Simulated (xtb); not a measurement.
**Geometry relaxation of C3H6NSi (part 1 of 3)**

System: C3H6NSi, multiplicity 2, SMILES [SiH2]CC1C=N1.
Method: GFN2-xTB, GBSA solvent h2o (xtb 6.7.1).

The geometry comes from this level: GFN2-xTB.

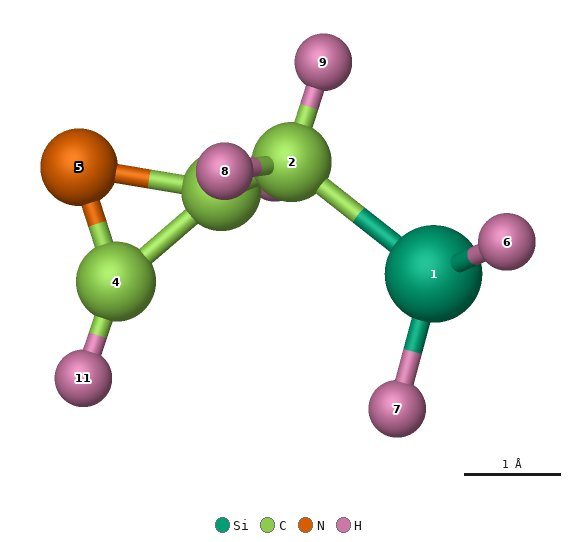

The starting structure (ball-and-stick view, seen at a tilt; atoms are numbered from 1 in the order of the input). Bond lengths as drawn: C–C 1.45 to 1.51 Å, C–H 1.06 to 1.09 Å, C–N 1.25 to 1.50 Å, C–Si 1.90 Å and H–Si 1.46 Å.

## Input (struc.tmol)
```
$coord
     -2.763573279175      2.273283836141      0.574023207616  si
      0.317247221802      0.633379505191      1.440538224802  c
      0.567352474396     -1.903804584254      0.174213851429  c
      1.732255246661     -2.178457379207     -2.287967008129  c
      3.148434901717     -2.872062455990     -0.519334533570  n
     -3.095995001758      4.658685123256      1.905732104901  h
     -3.121940941449      2.465128832313     -2.151831138111  h
      1.916711413685      1.818237785331      0.879705305536  h
      0.452683893154      0.387412752810      3.484484898459  h
     -0.783215889612     -3.325615623161      0.783272581396  h
      1.630058857841     -1.956206689690     -4.282818597068  h
$end
```

## File .CHRG
```
0
```

## File .UHF
```
1
```

Command:
```bash
xtb struc.tmol --gfn2 -o --gbsa h2o | tee out.txt
```

## Output
```
* xtb version 6.7.1
   ID    Z sym.   atoms
    1   14 si     1
    2    6 c      2-4
    3    7 n      5
    4    1 h      6-11

           -------------------------------------------------
          |                Calculation Setup                |
           -------------------------------------------------

          program call               : xtb struc.tmol --gfn2 -o --gbsa h2o
          coordinate file            : struc.tmol
          omp threads                :                     1

           -------------------------------------------------
          |                 G F N 2 - x T B                 |
           -------------------------------------------------

      * Hamiltonian:
        H0-scaling (s, p, d)           1.850000    2.230000    2.230000
        zeta-weighting                 0.500000
      * Dispersion:
        s8                             2.700000
        a1                             0.520000
        a2                             5.000000
        s9                             5.000000
      * Repulsion:
        kExp                           1.500000    1.000000
        rExp                           1.000000
      * Coulomb:
        alpha                          2.000000
        third order                    shell-resolved
        anisotropic                    true
        a3                             3.000000
        a5                             4.000000
        cn-shift                       1.200000
        cn-exp                         4.000000
        max-rad                        5.000000

      * Solvation model:               GBSA
        Solvent                        h2o
        Parameter file                 internal GFN2-xTB/GBSA
        Dielectric constant                8.0200E+01
        Reference state                gsolv [1 M gas/solution]
        Free energy shift                  1.8574E-03 Eh       1.1656E+00 kcal/mol
        Temperature                        2.9815E+02 K
        Density                            1.0000E+00 kg/L
        Solvent mass                       1.8000E+01 g/mol
        Interaction kernel             Still
        Born radius scaling (c1)           1.5524E+00
        Born radii integrator          GBOBC
        Born offset                        2.4628E-02 a0       4.6540E-02 AA
        H-bond correction              true
        Ion screening                  false
        Surface tension                    1.0000E-05 Eh       1.5569E+01 dyn/cm
        Grid points                               230 per atom

          ...................................................
          :                      SETUP                      :
          :.................................................:
          :  # basis functions                  32          :
          :  # atomic orbitals                  31          :
          :  # shells                           17          :
          :  # electrons                        27          :
          :  max. iterations                   250          :
          :  Hamiltonian                  GFN2-xTB          :
          :  restarted?                      false          :
          :  GBSA solvation                   true          :
          :  PC potential                    false          :
          :  electronic temp.          300.0000000     K    :
          :  accuracy                    1.0000000          :
          :  -> integral cutoff          0.2500000E+02      :
          :  -> integral neglect         0.1000000E-07      :
          :  -> SCF convergence          0.1000000E-05 Eh   :
          :  -> wf. convergence          0.1000000E-03 e    :
          :  Broyden damping             0.4000000          :
          :  net charge                          0          :
          :  unpaired electrons                  1          :
          ...................................................

 iter      E             dE          RMSdq      gap      omega  full diag
   1    -14.1543916 -0.141544E+02  0.495E+00    1.11       0.0  T
   2    -14.1689929 -0.146013E-01  0.272E+00    0.97       1.0  T
   3    -14.1653245  0.366841E-02  0.158E+00    0.69       1.0  T
   4    -14.1714791 -0.615459E-02  0.639E-01    0.44       1.0  T
   5    -14.1715067 -0.275800E-04  0.401E-01    0.48       1.0  T
   6    -14.1716377 -0.131037E-03  0.237E-01    0.51       1.0  T
   7    -14.1716742 -0.364646E-04  0.810E-02    0.53       1.0  T
   8    -14.1716800 -0.588520E-05  0.175E-02    0.52       1.7  T
   9    -14.1716802 -0.106151E-06  0.732E-03    0.52       4.1  T
  10    -14.1716802 -0.547673E-07  0.206E-03    0.52      14.6  T
  11    -14.1716802 -0.243146E-08  0.132E-03    0.52      22.9  T
  12    -14.1716802 -0.120960E-08  0.263E-04    0.52     114.6  T
  13    -14.1716802 -0.135163E-10  0.532E-05    0.52     566.4  T

   *** convergence criteria satisfied after 13 iterations ***

         #    Occupation            Energy/Eh            Energy/eV
      -------------------------------------------------------------
         1        2.0000           -0.7009624             -19.0742
       ...           ...                  ...                  ...
         8        2.0000           -0.4777573             -13.0004
         9        2.0000           -0.4658288             -12.6758
        10        2.0000           -0.4381701             -11.9232
        11        2.0000           -0.4294654             -11.6863
        12        2.0000           -0.4226565             -11.5011
        13        2.0000           -0.3893156             -10.5938
        14        1.0000           -0.2843719              -7.7382 (HOMO)
        15        0.0000           -0.2652775              -7.2186 (LUMO)
        16                         -0.1703276              -4.6348
        17                         -0.1625439              -4.4230
        18                         -0.1346546              -3.6641
        19                         -0.0884533              -2.4069
       ...                                ...                  ...
        31                          0.7174824              19.5237
      -------------------------------------------------------------
                  HL-Gap            0.0190944 Eh            0.5196 eV
             Fermi-level           -0.3058342 Eh           -8.3222 eV

 SCC (total)                   0 d,  0 h,  0 min,  0.009 sec
 SCC setup                      ...        0 min,  0.000 sec (  3.036%)
 Dispersion                     ...        0 min,  0.000 sec (  0.624%)
 classical contributions        ...        0 min,  0.000 sec (  0.218%)
 integral evaluation            ...        0 min,  0.001 sec ( 12.206%)
 iterations                     ...        0 min,  0.005 sec ( 54.791%)
 molecular gradient             ...        0 min,  0.002 sec ( 27.473%)
 printout                       ...        0 min,  0.000 sec (  1.502%)

         :::::::::::::::::::::::::::::::::::::::::::::::::::::
         ::                     SUMMARY                     ::
         :::::::::::::::::::::::::::::::::::::::::::::::::::::
         :: total energy             -13.976456113316 Eh    ::
         :: total w/o Gsasa/hb       -13.975702823994 Eh    ::
         :: gradient norm              0.006073352526 Eh/a0 ::
         :: HOMO-LUMO gap              0.519585275187 eV    ::
         ::.................................................::
         :: SCC energy               -14.171674759094 Eh    ::
         :: -> isotropic ES            0.018561524840 Eh    ::
         :: -> anisotropic ES          0.001175260282 Eh    ::
         :: -> anisotropic XC          0.015340996789 Eh    ::
         :: -> dispersion             -0.007006747153 Eh    ::
         :: -> Gsolv                  -0.003142143694 Eh    ::
         ::    -> Gelec               -0.002388854371 Eh    ::
         ::    -> Gsasa               -0.001594397283 Eh    ::
         ::    -> Ghb                 -0.001016335166 Eh    ::
         ::    -> Gshift               0.001857443127 Eh    ::
         :: repulsion energy           0.195218645777 Eh    ::
         :: add. restraining           0.000000000000 Eh    ::
         :: total charge               0.000000000000 e     ::
         :::::::::::::::::::::::::::::::::::::::::::::::::::::

      -----------------------------------------------------------
     |                   =====================                   |
     |                        A N C O P T                        |
     |                   =====================                   |
     |               Approximate Normal Coordinate               |
     |                Rational Function Optimizer                |
      -----------------------------------------------------------
      -----------------------------------------------------------
     |                   =====================                   |
     |                        A N C O P T                        |
     |                   =====================                   |
     |               Approximate Normal Coordinate               |
     |                Rational Function Optimizer                |
      -----------------------------------------------------------

          ...................................................
          :                      SETUP                      :
          :.................................................:
          :   optimization level            normal          :
          :   max. optcycles                   200          :
          :   ANC micro-cycles                  20          :
          :   degrees of freedom                27          :
          :.................................................:
          :   RF solver                   davidson          :
          :   write xtbopt.log                true          :
          :   linear?                        false          :
          :   energy convergence         0.5000000E-05 Eh   :
          :   grad. convergence          0.1000000E-02 Eh/α :
          :   maxmium RF displ.          1.0000000          :
          :   Hlow (freq-cutoff)         0.1000000E-01      :
          :   Hmax (freq-cutoff)         5.0000000          :
          :   S6 in model hess.         20.0000000          :
          ...................................................

generating ANC from exact Hessian ...
Using Lindh-Hessian (1995)
 Shifting diagonal of input Hessian by    8.2106846385913059E-003
 Lowest  eigenvalues of input Hessian
    0.000000    0.000000    0.000000    0.000000    0.000000    0.000000
    0.010000    0.011501    0.014371    0.020457    0.023050    0.025913
    0.036289    0.049580    0.057453    0.059920    0.086496    0.107715
 Highest eigenvalues
    0.935862    1.051910    1.215949    1.268036    1.528432    2.260489

........................................................................
.............................. CYCLE    1 ..............................
........................................................................

 iter      E             dE          RMSdq      gap      omega  full diag
   1    -14.1716802 -0.141717E+02  0.254E-05    0.52       0.0  T
   2    -14.1716802 -0.124345E-12  0.180E-05    0.52    1672.7  T
   3    -14.1716802 -0.888178E-14  0.742E-06    0.52    4063.3  T
     SCC iter.                  ...        0 min,  0.002 sec
     gradient                   ...        0 min,  0.003 sec
 * total energy  :   -13.9764561 Eh     change       -0.5398348E-11 Eh
   gradient norm :     0.0060728 Eh/α   predicted     0.0000000E+00 (-100.00%)
   displ. norm   :     0.0277799 α      lambda       -0.4024742E-04
   maximum displ.:     0.0148906 α      in ANC's #4, #6, #1, ...

........................................................................
.............................. CYCLE    2 ..............................
........................................................................

 iter      E             dE          RMSdq      gap      omega  full diag
   1    -14.1708341 -0.141708E+02  0.462E-02    0.52       0.0  T
   2    -14.1708345 -0.400589E-06  0.296E-02    0.52       1.0  T
   3    -14.1708344  0.811036E-07  0.883E-03    0.53       3.4  T
   4    -14.1708346 -0.149264E-06  0.416E-03    0.53       7.2  T
   5    -14.1708346 -0.131004E-07  0.234E-03    0.53      12.9  T
   6    -14.1708346 -0.904819E-08  0.104E-03    0.53      29.1  T
   7    -14.1708346 -0.168798E-08  0.502E-04    0.53      60.0  T
   8    -14.1708346 -0.324007E-10  0.143E-04    0.53     210.7  T
     SCC iter.                  ...        0 min,  0.003 sec
     gradient                   ...        0 min,  0.002 sec
 * total energy  :   -13.9764809 Eh     change       -0.2479213E-04 Eh
   gradient norm :     0.0020812 Eh/α   predicted    -0.2014010E-04 ( -18.76%)
   displ. norm   :     0.0219559 α      lambda       -0.1163987E-04
   maximum displ.:     0.0160030 α      in ANC's #1, #2, #5, ...

........................................................................
.............................. CYCLE    3 ..............................
........................................................................

 iter      E             dE          RMSdq      gap      omega  full diag
   1    -14.1704769 -0.141705E+02  0.193E-02    0.52       0.0  T
   2    -14.1704770 -0.129233E-06  0.134E-02    0.52       2.2  T
   3    -14.1704769  0.871366E-07  0.585E-03    0.52       5.2  T
   4    -14.1704771 -0.119671E-06  0.205E-03    0.52      14.7  T
   5    -14.1704771 -0.803895E-08  0.122E-03    0.52      24.7  T
   6    -14.1704771 -0.253753E-08  0.418E-04    0.52      72.1  T
   7    -14.1704771 -0.365521E-10  0.191E-04    0.52     158.3  T
     SCC iter.                  ...        0 min,  0.002 sec
     gradient                   ...        0 min,  0.002 sec
 * total energy  :   -13.9764882 Eh     change       -0.7251344E-05 Eh
   gradient norm :     0.0012111 Eh/α   predicted    -0.5822414E-05 ( -19.71%)
   displ. norm   :     0.0324674 α      lambda       -0.4885769E-05
   maximum displ.:     0.0270307 α      in ANC's #1, #2, #3, ...

........................................................................
.............................. CYCLE    4 ..............................
........................................................................

 iter      E             dE          RMSdq      gap      omega  full diag
   1    -14.1705180 -0.141705E+02  0.268E-02    0.52       0.0  T
   2    -14.1705181 -0.116730E-06  0.172E-02    0.52       1.8  T
   3    -14.1705179  0.171379E-06  0.708E-03    0.53       4.3  T
   4    -14.1705182 -0.224272E-06  0.283E-03    0.53      10.6  T
   5    -14.1705182 -0.564769E-08  0.100E-03    0.53      30.0  T
   6    -14.1705182 -0.169418E-08  0.352E-04    0.53      85.6  T
   7    -14.1705182 -0.680895E-10  0.231E-04    0.53     130.3  T
     SCC iter.                  ...        0 min,  0.002 sec
     gradient                   ...        0 min,  0.002 sec
 * total energy  :   -13.9764932 Eh     change       -0.5009188E-05 Eh
   gradient norm :     0.0010565 Eh/α   predicted    -0.2444497E-05 ( -51.20%)
   displ. norm   :     0.0325261 α      lambda       -0.3657159E-05
   maximum displ.:     0.0264572 α      in ANC's #1, #2, #3, ...

........................................................................
.............................. CYCLE    5 ..............................
........................................................................

 iter      E             dE          RMSdq      gap      omega  full diag
   1    -14.1707214 -0.141707E+02  0.330E-02    0.53       0.0  T
   2    -14.1707215 -0.115263E-06  0.203E-02    0.53       1.5  T
   3    -14.1707215 -0.432526E-07  0.404E-03    0.53       7.5  T
   4    -14.1707215  0.108814E-08  0.161E-03    0.53      18.8  T
   5    -14.1707215 -0.463545E-08  0.445E-04    0.53      67.7  T
   6    -14.1707215 -0.260027E-09  0.277E-04    0.53     108.8  T
     SCC iter.                  ...        0 min,  0.002 sec
     gradient                   ...        0 min,  0.002 sec
 * total energy  :   -13.9764974 Eh     change       -0.4202537E-05 Eh
   gradient norm :     0.0007770 Eh/α   predicted    -0.1831084E-05 ( -56.43%)
   displ. norm   :     0.0402150 α      lambda       -0.3158571E-05
   maximum displ.:     0.0310070 α      in ANC's #1, #2, #3, ...

   *** GEOMETRY OPTIMIZATION CONVERGED AFTER 5 ITERATIONS ***

------------------------------------------------------------------------
 total energy gain   :        -0.0000413 Eh       -0.0259 kcal/mol
 total RMSD          :         0.0303962 a0        0.0161 Å
 total power (kW/mol):        -0.0216631 (step)   -3.1564 (real)
------------------------------------------------------------------------
```

Cost: the xtb run behind this (11 atoms in its input) took 0.09 s (wall time) on one thread of Intel Xeon Platinum 8259CL (Skylake/Cascade Lake). The host was shared, so the time is rough.
